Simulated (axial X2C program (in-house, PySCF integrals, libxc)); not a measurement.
# All-electron X2C curves of PbB

Aim: find the lowest determinant of PbB, scan the bond at several levels and fit the constants, once spin-free and once with spin–orbit coupling.

Program: an in-house X2C program for linear molecules on PySCF integrals. Level of theory: all-electron X2C, Pb dyall-cv3z, B dyall-v3z. These are calculated values, not measurements.

### Step 1. Set-up

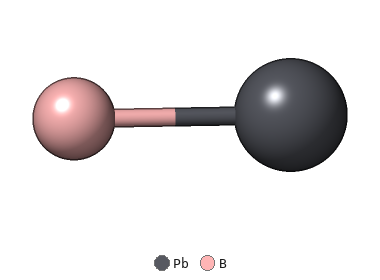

The two atoms at 2.290 Å (lead dark grey, boron pink).

The input, task.json:

```json
{"zs": [82, 5], "q": 0, "bas": ["dyall-cv3z", "dyall-v3z"], "levels": ["PBE0", "HF", "PW91"], "cc": true, "r0": 2.29, "thr": -1.0, "nmax": 90, "npts": 10, "nst": 2, "ntry": 6}
```

Keys: zs atomic numbers; q charge; bas basis sets; levels methods (HF also brings MP2); cc coupled cluster on or off; r0 starting distance in Å; thr threshold in hartree for freezing inner shells (an s shell follows its p shell); nmax most natural virtual spinors; npts points asked for on the curve; nst determinants followed; ntry starts of the search.

On the command line:

```
> python so2c.py task.json out
```

Spin-free means the one-electron spin-free X2C Hamiltonian; two-component (2c) means X2C with spin–orbit coupling and atomic mean-field two-electron Coulomb and Gaunt terms. Basis: Pb dyall-cv3z contracted to [12s14p10d7f1g], B dyall-v3z contracted to [7s6p2d1f]; Gaussian nuclei, density fitting. Masses: Pb 207.977 u, B 11.009 u.

Notation: σ, π±, δ± give the projection m of an orbital's angular momentum (0, ±1, ±2), α and β its spin, Λ and M_S the sums; ω is the projection of a spinor's total angular momentum and Ω the sum. Logs are in hartree.

The results follow Hamiltonian by Hamiltonian and level by level.

### Step 2. State search with PBE0

Determinants are compared with PBE0 at 2.290 Å.

Spin-free determinants:

```tsv
ΔE (eV)	state	open shells
0.00	M_S = 3/2, Λ = 0	beyond closed shells: σα, π+α, π-α
0.33	M_S = 1/2, Λ = 0	beyond closed shells: σβ, π+α, π-α
0.71	M_S = 1/2, Λ = 2	beyond closed shells: σα, π+α, π+β
0.71	M_S = 1/2, Λ = 0	beyond closed shells: σα, π+β, π-α
1.23	M_S = 1/2, Λ = 1	beyond closed shells: π+α, π+β, π-α
1.33	M_S = 1/2, Λ = 1	beyond closed shells: π+α
2.16	M_S = 3/2, Λ = 2	beyond closed shells: σα, 2 × π+α
```

Two-component determinants:

```csv
ΔE (eV),state,open shells
0.00,Ω = 3/2,excess of +ω over −ω: ω = 3/2
0.25,Ω = 1/2,excess of +ω over −ω: ω = 1/2
0.55,Ω = 1/2,"excess of +ω over −ω: 2 × ω = -1/2, ω = 3/2"
0.84,Ω = 5/2,"excess of +ω over −ω: 2 × ω = 1/2, ω = 3/2"
1.21,Ω = 1/2,excess of +ω over −ω: ω = 1/2
2.63,Ω = 5/2,"excess of +ω over −ω: ω = -1/2, 2 × ω = 3/2"
2.74,Ω = 7/2,"excess of +ω over −ω: ω = 1/2, 2 × ω = 3/2"
```

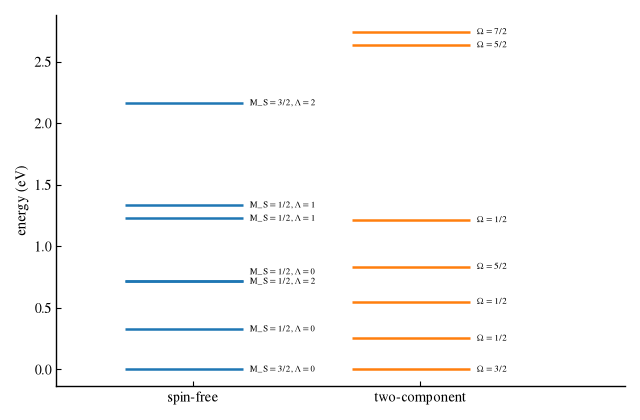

The determinants found, each set from its own lowest.

### Step 3. PBE0, spin-free

State followed: M_S = 3/2, Λ = 0 (beyond closed shells: σα, π+α, π-α). The scan is laid around 2.233 Å, a first estimate of the minimum, and this SCF restarts from the orbitals of the search.

The SCF at the reference distance of 2.233 Å:

```text
spin-free X2C-1e  PBE0
basis functions 204  fitting functions 1124  grid points 5078
iter        total energy     max residual
   1     -20908.431556413     2.31e+01
   2     -20910.683981404     2.31e-02
   3     -20910.666837248     4.09e-02
   4     -20910.697783625     1.11e-02
   5     -20910.699164803     6.09e-03
   6     -20910.699598134     3.83e-04
   7     -20910.699601626     6.75e-05
   8     -20910.699601812     8.50e-05
   9     -20910.699601992     2.22e-05
  10     -20910.699602038     1.02e-05
  11     -20910.699602044     1.99e-06
  12     -20910.699602044     5.83e-07
converged
one-electron -28798.92200148  Coulomb 8189.91645728  exact exchange -98.21631560  xc functional -300.63970214  nuclear repulsion 97.16195991
```

Along the bond, energies from the lowest point:

| R (Å) | E (eV) | μ (D) | HOMO (eV) | LUMO (eV) | iterations |
| --- | --- | --- | --- | --- | --- |
| 1.943 | 0.6938 | -1.51 | -5.85 | -3.20 | 12 |
| 2.032 | 0.2977 | -1.65 | -5.92 | -3.08 | 12 |
| 2.099 | 0.1242 | -1.75 | -5.96 | -3.00 | 12 |
| 2.166 | 0.0311 | -1.82 | -5.93 | -2.93 | 12 |
| 2.233 | 0.0000 | -1.88 | -5.82 | -2.87 | 12 |
| 2.311 | 0.0226 | -1.92 | -5.70 | -2.81 | 12 |
| 2.389 | 0.0913 | -1.93 | -5.60 | -2.75 | 12 |
| 2.490 | 0.2250 | -1.91 | -5.48 | -2.68 | 12 |
| 2.613 | 0.4293 | -1.83 | -5.35 | -2.61 | 12 |
| 2.791 | 0.7593 | -1.63 | -5.20 | -2.65 | 12 |

Dipoles are positive if B is the positive end.

Outer orbitals at the reference distance:

```csv
symmetry,occupied,ε (eV),atomic character
σα,yes,-23.60,98% Pb d
δ-α,yes,-23.55,100% Pb d
δ+α,yes,-23.55,100% Pb d
π-α,yes,-23.46,99% Pb d
π+α,yes,-23.46,99% Pb d
σβ,yes,-23.41,98% Pb d
δ-β,yes,-23.38,100% Pb d
δ+β,yes,-23.38,100% Pb d
π-β,yes,-23.28,100% Pb d
π+β,yes,-23.28,100% Pb d
σα,yes,-15.15,"60% Pb s, 24% B s, 11% B p"
σβ,yes,-13.59,"65% Pb s, 19% B s, 12% B p"
σα,yes,-10.41,"47% B s, 24% Pb p, 17% Pb s"
σβ,yes,-8.37,"44% B s, 33% Pb p, 14% Pb s"
σα,yes,-6.01,"56% B p, 31% Pb p, 6% Pb s"
π+α,yes,-5.82,"52% Pb p, 44% B p"
π-α,yes,-5.82,"52% Pb p, 44% B p"
π+β,no,-2.87,"64% Pb p, 33% B p"
π-β,no,-2.87,"64% Pb p, 33% B p"
σβ,no,-2.25,"51% B p, 25% Pb p, 15% B s"
π+α,no,-1.78,"45% B p, 41% Pb p, 8% Pb d"
```

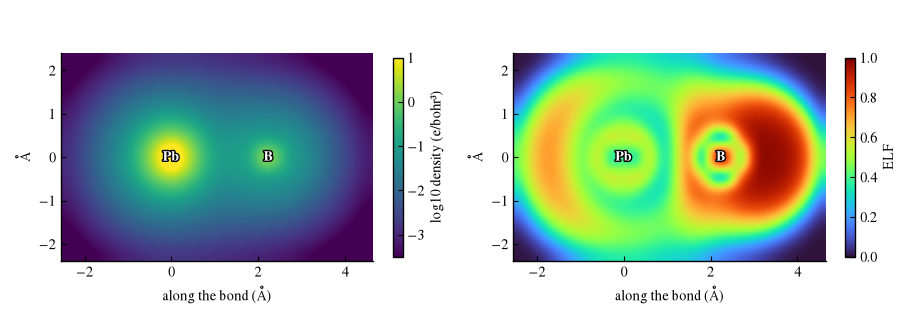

PBE0 fields in a plane through the axis, from a grid of 0.3 Å; Pb lies at z = 0 and B at z = 2.233 Å; the ELF is damped to zero where the density is low.

Re = 2.241 Å, ωe = 514 cm⁻¹, ωexe = 3.09 cm⁻¹, Be = 0.3211 cm⁻¹, De = 2.58 eV, μ = -1.88 D.

### Step 4. HF, spin-free

The SCF at the reference distance of 2.233 Å:

```text
spin-free X2C-1e  HF
basis functions 204  fitting functions 1124  grid points 5078
iter        total energy     max residual
   1     -20904.708846709     5.02e-01
   2     -20904.744281641     8.90e-03
   3     -20904.745721266     7.62e-03
   4     -20904.746179688     2.23e-03
   5     -20904.746357906     1.46e-03
   6     -20904.746443430     6.54e-04
   7     -20904.746464300     2.63e-04
   8     -20904.746467720     1.14e-04
   9     -20904.746468707     4.69e-05
  10     -20904.746468881     2.49e-05
  11     -20904.746468941     1.57e-05
  12     -20904.746468964     1.23e-05
  13     -20904.746468979     8.25e-06
  14     -20904.746468991     3.64e-06
  15     -20904.746468994     8.08e-07
  16     -20904.746468994     2.81e-07
converged
one-electron -28799.82410252  Coulomb 8190.93279380  exact exchange -393.01712018  xc functional 0.00000000  nuclear repulsion 97.16195991
```

Re = 2.241 Å, ωe = 473 cm⁻¹, ωexe = 5.7 cm⁻¹, Be = 0.321 cm⁻¹, De = 1.21 eV, μ = -1.29 D.

### Step 5. PW91, spin-free

Output at 2.233 Å:

```text
spin-free X2C-1e  PW91
basis functions 204  fitting functions 1124  grid points 5078
iter        total energy     max residual
   1     -20912.914449345     1.97e-01
   2     -20912.919147420     7.77e-03
   3     -20912.910465886     2.93e-02
   4     -20912.917873041     1.47e-02
   5     -20912.919810558     3.33e-03
   6     -20912.919916285     8.11e-05
   7     -20912.919916350     3.54e-05
   8     -20912.919916373     4.29e-06
   9     -20912.919916373     8.10e-06
converged
one-electron -28798.18621016  Coulomb 8189.16189419  exact exchange 0.00000000  xc functional -401.05756031  nuclear repulsion 97.16195991
```

Re = 2.268 Å, ωe = 487 cm⁻¹, ωexe = 2.99 cm⁻¹, Be = 0.3134 cm⁻¹, De = 2.84 eV, μ = -1.94 D.

### Step 6. MP2 and beyond, spin-free

Correlated methods: 7 electrons correlated (frozen shells, counted by type: Pb 5 s, 4 p, 3 d, 1 f; B 1 s), 241 virtual spinors in MP2, 89 natural virtuals in coupled cluster.

Output of the correlated part at 2.233 Å:

```text
correlated 7  virtual 241  natural virtual 89  E(MP2) -0.119720813  MP2 remainder -0.003064651
iter   CCSD correlation   residual
   1     -0.131036303   1.24e-01
   2     -0.138073251   5.37e-02
   3     -0.139142327   2.16e-02
   4     -0.139558133   1.03e-02
   5     -0.139678667   3.98e-03
   6     -0.139679139   1.58e-03
   7     -0.139695191   7.03e-04
   8     -0.139697741   3.11e-04
   9     -0.139698340   1.33e-04
  10     -0.139698915   4.13e-05
  11     -0.139699382   1.68e-05
  12     -0.139699456   6.47e-06
  13     -0.139699492   2.69e-06
  14     -0.139699487   1.14e-06
(T) -0.008370624  T1 0.0432  D1 0.0671  max T2 0.107
```

T1 in the output is the amplitude norm over the root of the electron number; divide by √2 for the Lee–Taylor value.

MP2: Re = 2.240 Å, ωe = 589 cm⁻¹, Be = 0.3214 cm⁻¹, De = 2.20 eV.

CCSD: Re = 2.276 Å, ωe = 497 cm⁻¹, ωexe = 2.77 cm⁻¹, Be = 0.3112 cm⁻¹, De = 2.02 eV. T1 at Re = 0.033 (Lee–Taylor, the printed value over √2).

CCSD(T): Re = 2.283 Å, ωe = 498 cm⁻¹, ωexe = 2.72 cm⁻¹, Be = 0.3094 cm⁻¹, De = 2.19 eV. T1 at Re = 0.033 (Lee–Taylor, the printed value over √2).

### Step 7. A higher determinant, spin-free

State: M_S = 1/2, Λ = 0 (beyond closed shells: σβ, π+α, π-α).

Output at the reference distance:

```text
spin-free X2C-1e  PBE0
basis functions 204  fitting functions 1124  grid points 5078
iter        total energy     max residual
   1     -20908.414900196     2.36e+01
   2     -20910.671820014     2.42e-02
   3     -20910.655510438     3.96e-02
   4     -20910.686283053     8.24e-03
   5     -20910.687150558     5.13e-03
   6     -20910.687477094     4.21e-04
   7     -20910.687480399     5.36e-05
   8     -20910.687480522     3.77e-05
   9     -20910.687480556     2.11e-05
  10     -20910.687480565     3.73e-06
  11     -20910.687480566     4.48e-07
converged
one-electron -28798.81036959  Coulomb 8189.80310267  exact exchange -98.21223958  xc functional -300.62993397  nuclear repulsion 97.16195991
```

| R (Å) | E above the lowest PBE0 point (eV) |
| --- | --- |
| 1.943 | 1.042 |
| 2.032 | 0.640 |
| 2.099 | 0.462 |
| 2.166 | 0.365 |
| 2.233 | 0.330 |
| 2.311 | 0.349 |
| 2.389 | 0.415 |
| 2.490 | 0.546 |
| 2.613 | 0.749 |

Re = 2.246 Å, ωe = 512 cm⁻¹, ωexe = 3.01 cm⁻¹, Be = 0.3197 cm⁻¹, μ = -1.84 D. ⟨S²⟩ = 1.77 against 0.75 for a pure state, so this determinant mixes spins. Te = 0.33 eV.

### Step 8. The spin-free curves together

Energy (eV) of the followed determinant, spin-free, from each level's lowest point:

| R (Å) | PBE0 | HF | MP2 | CCSD | CCSD(T) | PW91 |
| --- | --- | --- | --- | --- | --- | --- |
| 1.943 | 0.694 | 0.681 | 0.812 | n/a | n/a | 0.765 |
| 2.032 | 0.298 | 0.283 | 0.360 | 0.393 | 0.418 | 0.350 |
| 2.099 | 0.124 | 0.115 | 0.154 | 0.185 | 0.202 | 0.160 |
| 2.166 | 0.031 | 0.028 | 0.039 | 0.062 | 0.072 | 0.049 |
| 2.233 | 0.000 | 0.000 | 0.000 | 0.004 | 0.009 | 0.000 |
| 2.311 | 0.023 | 0.018 | 0.031 | 0.000 | 0.000 | 0.002 |
| 2.389 | 0.091 | 0.072 | 0.123 | 0.047 | 0.043 | 0.051 |
| 2.490 | 0.225 | 0.170 | 0.300 | 0.158 | 0.153 | 0.161 |
| 2.613 | 0.429 | 0.310 | 0.564 | n/a | n/a | 0.339 |
| 2.791 | 0.759 | 0.508 | 0.960 | n/a | n/a | 0.635 |

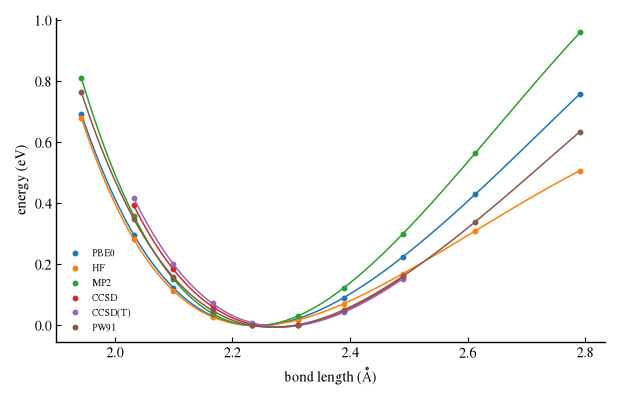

Curves of the followed state, spin-free, each from its own lowest point.

(Continued in part 2 of 2.)

Cost: 13 timed runs behind this (inputs of 2 atoms) took 3.4 to 29 s of wall time each (median 10 s), on one thread of Arm Neoverse V1. The hosts were shared with other jobs, which can slow a run.
